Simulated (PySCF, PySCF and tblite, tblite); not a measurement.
**C7H10Si: a path driven as a shift of bonds, and NMR exchange**

Aim: the barrier and rate of a shift of bonds in C7H10Si (`C1=C[C@@H]2[SiH2][C@@H]2C=CC1`), and what it does to NMR lines.

Programs: PySCF 2.14.0 with density-fitted response routines of our own, and tblite 0.8.0. All values are computed, except where a source is named. Atoms count from 0 throughout.

## (1) The molecule as given

18 atoms, charge 0, multiplicity 1; geometry from: force field or distance geometry start.

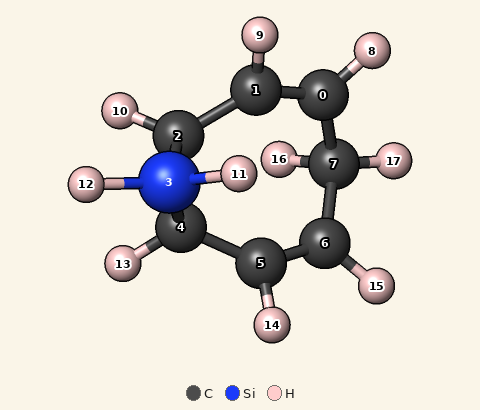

The starting geometry (carbon dark grey, silicon blue, hydrogen pink), atoms numbered.

## (2) GFN2-xTB relaxation, start minimum

What the job is given:

```
{"job": {"xc": "GFN2-xTB", "basis": "xTB", "kind": "relax"}, "charge": 0, "multiplicity": 1}
C      0.161700     0.205200     1.350700
C      1.242600    -0.526200     1.204000
C      1.792900    -1.433900     0.200600
Si     3.420000    -0.783200    -0.508300
C      1.723300    -1.052600    -1.219700
C      0.863000     0.107600    -1.499100
C     -0.184900     0.695500    -0.970400
C     -0.915000     0.254300     0.280300
H      0.004800     0.795300     2.234300
H      1.900700    -0.430500     2.097800
H      1.720900    -2.544400     0.360300
H      3.868900     0.520700    -0.087900
H      4.452600    -1.772300    -0.836100
H      1.717100    -1.884200    -2.016500
H      1.195800     0.664300    -2.408600
H     -0.579500     1.583400    -1.448200
H     -1.226100    -0.800700     0.129400
H     -1.713800     0.939100     0.540400
```

Started as:

```console
$ OMP_NUM_THREADS=1 python ens_run.py task.json out
```

One launch serves the whole session.

The program printed:

```text
step      E/eV     max force
  0    -590.10615    2.849
  1    -590.36477    1.487
  2    -590.43733    0.842
  3    -590.52358    0.798
  4    -590.62901    0.672
  5    -590.65698    0.359
  6    -590.68082    0.424
  7    -590.69740    0.446
  8    -590.71453    0.399
  9    -590.72728    0.338
 10    -590.73604    0.318
 11    -590.74538    0.251
 12    -590.75496    0.278
 13    -590.76294    0.203
 14    -590.76798    0.145
 15    -590.77153    0.152
 16    -590.77461    0.130
 17    -590.77723    0.144
 18    -590.77929    0.114
 19    -590.78077    0.087
 20    -590.78186    0.078
 21    -590.78272    0.063
 22    -590.78343    0.064
 23    -590.78415    0.068
 24    -590.78492    0.087
 25    -590.78571    0.095
 26    -590.78650    0.077
 27    -590.78723    0.066
 28    -590.78780    0.053
 29    -590.78816    0.039
 30    -590.78841    0.036
 31    -590.78865    0.036
 32    -590.78896    0.052
 33    -590.78931    0.049
 34    -590.78961    0.051
 35    -590.78986    0.036
 36    -590.79009    0.036
 37    -590.79034    0.034
 38    -590.79060    0.035
 39    -590.79085    0.038
 40    -590.79112    0.043
 41    -590.79139    0.042
 42    -590.79162    0.034
 43    -590.79177    0.030
 44    -590.79187    0.025
 45    -590.79197    0.025
 46    -590.79204    0.022
 47    -590.79208    0.020
 48    -590.79212    0.017
 49    -590.79215    0.013
 50    -590.79218    0.011
 51    -590.79220    0.009
 52    -590.79221    0.007
 53    -590.79221    0.008
 54    -590.79222    0.006
 55    -590.79223    0.007
 56    -590.79224    0.005
 57    -590.79224    0.007
 58    -590.79225    0.006
 59    -590.79225    0.004
 60    -590.79226    0.004
 61    -590.79226    0.004
 62    -590.79227    0.007
 63    -590.79227    0.006
 64    -590.79228    0.006
 65    -590.79228    0.004
 66    -590.79228    0.004
 67    -590.79229    0.004
 68    -590.79229    0.004
 69    -590.79229    0.004
 70    -590.79229    0.004
 71    -590.79230    0.005
 72    -590.79230    0.006
 73    -590.79231    0.004
 74    -590.79231    0.005
 75    -590.79231    0.006
 76    -590.79232    0.006
 77    -590.79233    0.007
 78    -590.79234    0.006
 79    -590.79234    0.006
 80    -590.79235    0.006
 81    -590.79236    0.008
 82    -590.79237    0.011
 83    -590.79238    0.012
 84    -590.79239    0.010
 85    -590.79241    0.013
 86    -590.79244    0.013
 87    -590.79246    0.012
 88    -590.79248    0.011
 89    -590.79249    0.009
 90    -590.79251    0.008
 91    -590.79252    0.009
 92    -590.79253    0.006
 93    -590.79254    0.006
 94    -590.79254    0.007
 95    -590.79255    0.007
 96    -590.79256    0.008
 97    -590.79258    0.009
 98    -590.79259    0.012
 99    -590.79261    0.013
100    -590.79263    0.010
101    -590.79264    0.007
102    -590.79265    0.005
103    -590.79266    0.007
104    -590.79267    0.008
105    -590.79268    0.008
106    -590.79269    0.007
107    -590.79270    0.009
108    -590.79271    0.010
109    -590.79272    0.010
110    -590.79274    0.008
111    -590.79275    0.013
112    -590.79277    0.015
113    -590.79279    0.014
114    -590.79281    0.012
115    -590.79284    0.016
116    -590.79288    0.028
117    -590.79285    0.023
118    -590.79293    0.026
119    -590.79296    0.016
120    -590.79301    0.021
121    -590.79142    0.219
122    -590.79313    0.025
123    -590.79321    0.021
124    -590.78872    0.382
125    -590.79333    0.014
126    -590.79343    0.019
127    -590.78921    0.401
128    -590.79357    0.024
129    -590.79369    0.030
130    -590.78907    0.430
131    -590.79384    0.034
132    -590.79396    0.043
133    -590.78944    0.445
134    -590.79415    0.052
135    -590.79431    0.062
136    -590.79002    0.461
137    -590.79460    0.072
138    -590.79483    0.084
139    -590.79065    0.479
140    -590.79527    0.096
141    -590.79562    0.109
142    -590.79164    0.495
143    -590.79633    0.118
144    -590.79684    0.131
145    -590.79349    0.500
146    -590.79805    0.135
147    -590.79881    0.145
148    -590.79672    0.482
149    -590.80090    0.135
150    -590.80203    0.137
151    -590.80159    0.442
152    -590.80537    0.105
153    -590.80692    0.107
154    -590.80728    0.416
155    -590.81104    0.069
156    -590.81290    0.078
157    -590.81249    0.425
158    -590.81667    0.047
159    -590.81844    0.058
160    -590.81672    0.459
161    -590.82136    0.050
162    -590.82274    0.054
163    -590.81997    0.486
164    -590.82502    0.058
165    -590.82613    0.067
166    -590.82331    0.478
167    -590.82828    0.058
168    -590.82932    0.070
169    -590.82790    0.401
170    -590.83159    0.057
171    -590.83250    0.063
172    -590.83345    0.223
173    -590.83476    0.057
174    -590.83543    0.048
175    -590.83732    0.078
176    -590.83850    0.073
177    -590.84032    0.066
178    -590.84217    0.099
179    -590.83940    0.351
180    -590.84416    0.126
181    -590.84512    0.060
182    -590.84689    0.193
183    -590.84767    0.117
184    -590.84897    0.067
185    -590.85129    0.097
186    -590.85217    0.252
187    -590.85420    0.122
188    -590.85609    0.091
189    -590.85522    0.425
190    -590.86029    0.164
191    -590.86223    0.139
192    -590.85938    0.515
193    -590.86645    0.100
194    -590.86857    0.116
195    -590.86736    0.506
196    -590.87446    0.095
197    -590.87663    0.100
198    -590.87923    0.320
199    -590.88236    0.099
200    -590.88367    0.094
201    -590.88601    0.088
202    -590.88695    0.084
203    -590.88924    0.091
204    -590.89103    0.100
205    -590.89304    0.109
206    -590.89495    0.101
207    -590.89686    0.078
208    -590.89829    0.084
209    -590.89907    0.092
210    -590.89989    0.068
211    -590.90057    0.060
212    -590.90195    0.054
213    -590.90257    0.056
214    -590.90345    0.058
215    -590.90401    0.061
216    -590.90457    0.055
217    -590.90500    0.043
218    -590.90538    0.045
219    -590.90570    0.044
220    -590.90606    0.048
221    -590.90641    0.048
222    -590.90671    0.045
223    -590.90693    0.038
224    -590.90713    0.028
225    -590.90732    0.034
226    -590.90752    0.039
227    -590.90771    0.038
228    -590.90791    0.039
229    -590.90815    0.041
230    -590.90840    0.034
231    -590.90861    0.043
232    -590.90877    0.038
233    -590.90891    0.021
234    -590.90902    0.019
235    -590.90910    0.015
236    -590.90915    0.015
237    -590.90918    0.014
238    -590.90923    0.015
239    -590.90928    0.017
240    -590.90932    0.014
241    -590.90934    0.009
242    -590.90935    0.008
243    -590.90936    0.006
244    -590.90936    0.006
245    -590.90937    0.005
246    -590.90937    0.004
247    -590.90937    0.004
248    -590.90937    0.003
249    -590.90938    0.004
250    -590.90938    0.004
251    -590.90938    0.003
252    -590.90938    0.003
253    -590.90938    0.003
254    -590.90938    0.003
255    -590.90938    0.003
```

Relaxing gained 0.803 eV and moved the atoms by 1.25 Å on average (rms).

## (3) Relaxed scan, to the middle

What the job is given:

```
{"job": {"xc": "GFN2-xTB", "basis": "xTB", "coordinate": [["d", [2, 4], 1], ["d", [0, 6], -1]], "kind": "drive"}, "charge": 0, "multiplicity": 1}
C      0.004844    -0.208825     1.292660
C      0.901497    -1.189378     1.257396
C      1.971702    -1.388795     0.278313
Si     3.190999    -0.068189    -0.338358
C      1.791673    -1.007787    -1.215813
C      0.543486    -0.430304    -1.718065
C     -0.280954     0.398289    -1.085196
C     -0.070403     0.921842     0.306793
H     -0.748421    -0.218125     2.068318
H      0.855760    -1.947409     2.031350
H      2.419379    -2.372911     0.388847
H      3.126653     1.330657     0.027973
H      4.528630    -0.560001    -0.625988
H      2.146792    -1.795651    -1.874834
H      0.283672    -0.733764    -2.726129
H     -1.186992     0.714504    -1.583551
H     -0.889046     1.590135     0.575634
H      0.855773     1.503061     0.343780
```

The program printed:

```text
point  coordinate     E/eV
  0     -0.786     -590.88109
  1     -0.650     -590.80030
  2     -0.510     -590.67448
  3     -0.361     -590.51621
  4     -0.203     -590.34605
  5     -0.019     -590.21488
```

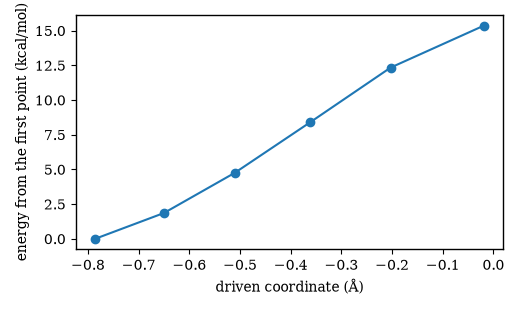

Energy along the scan.

## (4) Relaxed scan, from the middle, back

What the job is given:

```
{"job": {"xc": "GFN2-xTB", "basis": "xTB", "coordinate": [["d", [2, 4], 1], ["d", [0, 6], -1]], "kind": "drive"}, "charge": 0, "multiplicity": 1}
C     -0.062678    -0.189364     1.057230
C      0.839187    -1.210434     1.155421
C      2.079412    -1.296727     0.501472
Si     3.154492    -0.001352    -0.320660
C      1.849398    -0.809484    -1.394639
C      0.500474    -0.495455    -1.630027
C     -0.295949     0.300930    -0.857301
C      0.137641     1.087427     0.325615
H     -1.030080    -0.322059     1.522875
H      0.487922    -2.114622     1.641247
H      2.543753    -2.274841     0.568844
H      3.254796     1.407875     0.030691
H      4.486772    -0.523162    -0.616281
H      2.230285    -1.610118    -2.019995
H     -0.001883    -1.079573    -2.393818
H     -1.349200     0.350751    -1.099296
H     -0.555605     1.873055     0.611448
H      1.151276     1.454677     0.295905
```

The program printed:

```text
point  coordinate     E/eV
  0     -0.178     -590.32268
  1     -0.298     -590.44590
  2     -0.411     -590.57031
  3     -0.518     -590.68283
  4     -0.622     -590.77781
  5     -0.722     -590.84848
  6     -0.821     -590.89305
  7     -0.918     -590.90896
```

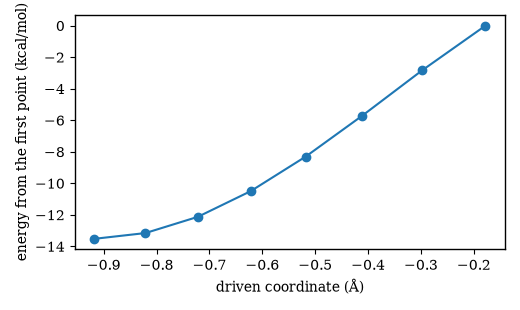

Energy along the scan.

## (5) Relaxed scan, from the middle, on

job is that of step 4.

The program printed:

```text
point  coordinate     E/eV
  0      0.099     -590.19249
  1      0.241     -590.22926
  2      0.378     -590.32711
  3      0.507     -590.46106
  4      0.629     -590.60973
  5      0.745     -590.75336
  6      0.857     -590.88526
  7      0.967     -590.99979
```

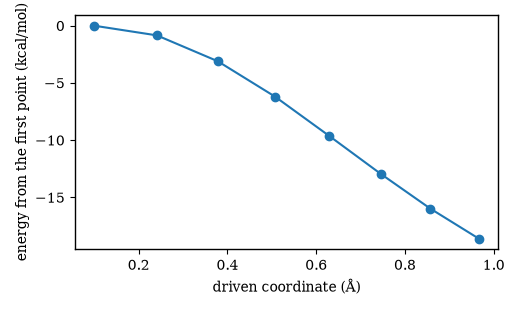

Energy along the scan.

## (6) Nudged elastic band, leg 1

What the job is given:

```
{"job": {"xc": "GFN2-xTB", "basis": "xTB", "kind": "neb"}, "charge": 0, "multiplicity": 1}
C      0.004368    -0.218704     1.294338
C      0.901321    -1.198717     1.250247
C      1.970954    -1.388534     0.268589
Si     3.185383    -0.061196    -0.343093
C      1.786410    -0.998582    -1.223201
C      0.533878    -0.423353    -1.717181
C     -0.289443     0.400525    -1.076700
C     -0.071435     0.918566     0.316142
H     -0.749014    -0.234644     2.069805
H      0.856330    -1.963767     2.017348
H      2.421481    -2.372159     0.371843
H      3.122382     1.336070     0.029640
H      4.522931    -0.549990    -0.636328
H      2.142186    -1.781257    -1.888082
H      0.268804    -0.725151    -2.724326
H     -1.200058     0.714877    -1.567757
H     -0.887036     1.587708     0.591780
H      0.856639     1.496643     0.351757
```

The program printed:

```text
image   E - E0 / eV
  0       0.0000
  1       0.0374
  2       0.2006
  3       0.8198
  4      -0.0005
  5      -0.2710
  6      -0.3293
```

The run did not converge, so its numbers are no properties of the molecule.

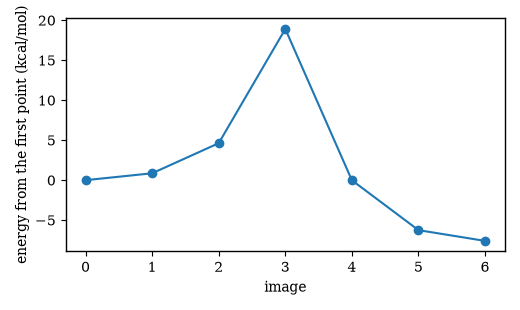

Energy along the band.

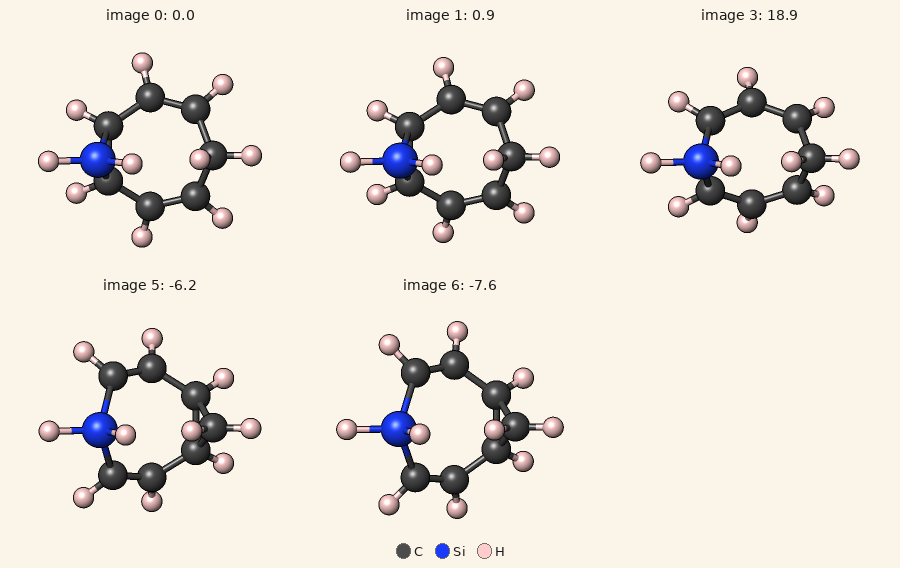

Images along the band, with energies in kcal/mol.

## (7) Saddle search, leg 1

What the job is given:

```
{"job": {"xc": "GFN2-xTB", "basis": "xTB", "kind": "saddle"}, "charge": 0, "multiplicity": 1}
C     -1.146718     0.113507     1.174977
C     -0.234944    -0.911471     1.297676
C      1.009298    -0.992051     0.679419
Si     2.064218     0.293440    -0.175772
C      0.770889    -0.489254    -1.277516
C     -0.574839    -0.199567    -1.483345
C     -1.375607     0.589013    -0.686971
C     -0.932090     1.406372     0.472976
H     -2.117230    -0.021572     1.633244
H     -0.603558    -1.816770     1.769130
H      1.480530    -1.966426     0.758962
H      2.175446     1.704133     0.174852
H      3.397809    -0.227536    -0.473926
H      1.155072    -1.278681    -1.915846
H     -1.092668    -0.793296    -2.229715
H     -2.431414     0.629110    -0.919337
H     -1.626347     2.190455     0.760102
H      0.082149     1.770594     0.441091
```

The program printed:

```text
step      E/eV     max force
  0    -590.19249   0.0224
  1    -590.19296   0.0014
lowest wavenumbers (cm-1): -474.8 175.0 204.0 242.8 321.1 322.1
```

Point group Cs; 1 imaginary mode, 475i cm⁻¹, carried by C6, C0, C2, C4. Steps downhill from it reached both ends.

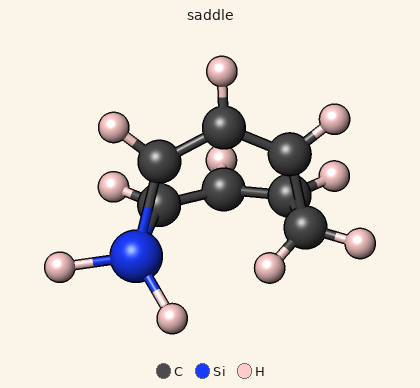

The saddle point.

## (8) DFT refinement, start: PBE0-D3(BJ)/def2-SVP

What the job is given:

```
{"job": {"xc": "PBE0", "basis": "def2-SVP", "kind": "refine"}, "charge": 0, "multiplicity": 1}
C      0.004844    -0.208825     1.292660
C      0.901497    -1.189378     1.257396
C      1.971702    -1.388795     0.278313
Si     3.190999    -0.068189    -0.338358
C      1.791673    -1.007787    -1.215813
C      0.543486    -0.430304    -1.718065
C     -0.280954     0.398289    -1.085196
C     -0.070403     0.921842     0.306793
H     -0.748421    -0.218125     2.068318
H      0.855760    -1.947409     2.031350
H      2.419379    -2.372911     0.388847
H      3.126653     1.330657     0.027973
H      4.528630    -0.560001    -0.625988
H      2.146792    -1.795651    -1.874834
H      0.283672    -0.733764    -2.726129
H     -1.186992     0.714504    -1.583551
H     -0.889046     1.590135     0.575634
H      0.855773     1.503061     0.343780
```

The program printed:

```text
step      E/eV     max force
  0    -15277.74709   1.2478
  1    -15277.84033   0.2762
  2    -15277.85249   0.2428
  3    -15277.86170   0.2731
  4    -15277.87562   0.2886
  5    -15277.89004   0.1515
  6    -15277.90272   0.3628
  7    -15277.91653   0.4238
  8    -15277.92517   0.5902
  9    -15277.94984   0.3232
 10    -15277.95428   0.4677
 11    -15277.97152   0.5040
 12    -15277.95709   0.4560
 13    -15277.98616   0.2011
 14    -15277.99362   0.2532
 15    -15277.99647   0.3578
 16    -15278.00458   0.3629
 17    -15278.01096   0.3317
 18    -15278.01880   0.1519
 19    -15278.02285   0.2642
 20    -15278.01814   0.4244
 21    -15278.02632   0.1356
 22    -15278.02713   0.2043
 23    -15278.02843   0.1391
 24    -15278.02907   0.0785
```

It took 8.3 min on 1 thread of Arm Neoverse V1, shared host; peak memory 0.67 GiB.

Diagnosis: The run ended before it met its thresholds. Numbers from the part that failed are no properties of the molecule.

## (9) Shieldings, start: PBE0/pcSseg-1

Changed since step 8:

```diff
@@ -1,2 +1,2 @@
-{"job": {"xc": "PBE0", "basis": "def2-SVP", "kind": "refine"}, "charge": 0, "multiplicity": 1}
+{"job": {"kind": "nmr", "xc": "PBE0", "basis": "pcSseg-1", "pop": false}, "charge": 0, "multiplicity": 1}
 C      0.004844    -0.208825     1.292660
```

The program printed:

```text
coarse grid: 15432 points
cycle   1  E = -561.5579774388  dE =  1.222e+00  |g| = 4.473e-01  |ddm| = 4.048e+00
cycle   2  E = -561.5113829738  dE =  4.659e-02  |g| = 6.062e-01  |ddm| = 1.245e+00
cycle   3  E = -561.6166022030  dE = -1.052e-01  |g| = 6.710e-02  |ddm| = 8.350e-01
cycle   4  E = -561.6174725586  dE = -8.704e-04  |g| = 3.419e-02  |ddm| = 1.052e-01
cycle   5  E = -561.6177299073  dE = -2.573e-04  |g| = 1.430e-02  |ddm| = 4.505e-02
cycle   6  E = -561.6177802670  dE = -5.036e-05  |g| = 4.878e-03  |ddm| = 1.699e-02
cycle   7  E = -561.6177860996  dE = -5.833e-06  |g| = 4.432e-04  |ddm| = 4.531e-03
final grid: 144104 points
cycle   8  E = -561.6665520284  dE = -4.521e-05  |g| = 7.967e-03  |ddm| = 4.024e-02
cycle   9  E = -561.6665379182  dE =  1.411e-05  |g| = 1.067e-02  |ddm| = 2.016e-02
cycle  10  E = -561.6665691266  dE = -3.121e-05  |g| = 1.137e-03  |ddm| = 1.298e-02
cycle  11  E = -561.6665694137  dE = -2.871e-07  |g| = 4.420e-04  |ddm| = 1.595e-03
cycle  12  E = -561.6665694619  dE = -4.821e-08  |g| = 1.384e-04  |ddm| = 5.448e-04
cycle  13  E = -561.6665694665  dE = -4.587e-09  |g| = 4.490e-05  |ddm| = 1.487e-04
cycle  14  E = -561.6665694670  dE = -4.817e-10  |g| = 6.500e-06  |ddm| = 4.949e-05
converged SCF energy = -561.6665694670

GIAO shielding tensors (ppm)
atom      isotropic    diamagn.    paramagn.     s11        s22        s33       span
  0 C       51.654     255.702    -204.048    -59.522     57.187    157.297    216.820
  1 C       50.362     249.912    -199.550    -57.616     59.332    149.370    206.987
  2 C      170.042     252.048     -82.006    139.239    168.064    202.822     63.583
  3 Si     497.654     879.496    -381.841    384.526    435.457    672.980    288.454
  4 C      170.003     251.823     -81.821    139.195    168.060    202.753     63.559
  5 C       50.351     250.119    -199.767    -57.635     59.318    149.371    207.005
  6 C       51.644     255.763    -204.119    -59.533     57.188    157.278    216.810
  7 C      156.171     248.248     -92.078    142.533    159.278    166.701     24.167
  8 H       25.634      31.346      -5.712     23.553     25.798     27.551      3.998
  9 H       25.402      30.237      -4.835     22.518     26.280     27.407      4.889
 10 H       30.064      29.733       0.332     23.783     27.629     38.781     14.998
 11 H       27.465      29.481      -2.016     21.251     27.297     33.846     12.594
 12 H       29.238      29.449      -0.211     24.066     27.199     36.449     12.382
 13 H       30.066      29.824       0.242     23.783     27.631     38.782     14.999
 14 H       25.400      30.501      -5.100     22.517     26.276     27.408      4.890
 15 H       25.633      31.580      -5.946     23.552     25.797     27.551      3.999
 16 H       29.639      30.888      -1.248     25.365     27.817     35.736     10.372
 17 H       28.600      31.399      -2.799     23.955     30.406     31.439      7.485
```

Wall time 27 s (1 thread of Arm Neoverse V1, shared host); peak memory 0.89 GiB.

Key values: HOMO -5.84 eV, LUMO -0.21 eV; dipole 0.47 D.

(Part 1 of 2 ends here.)
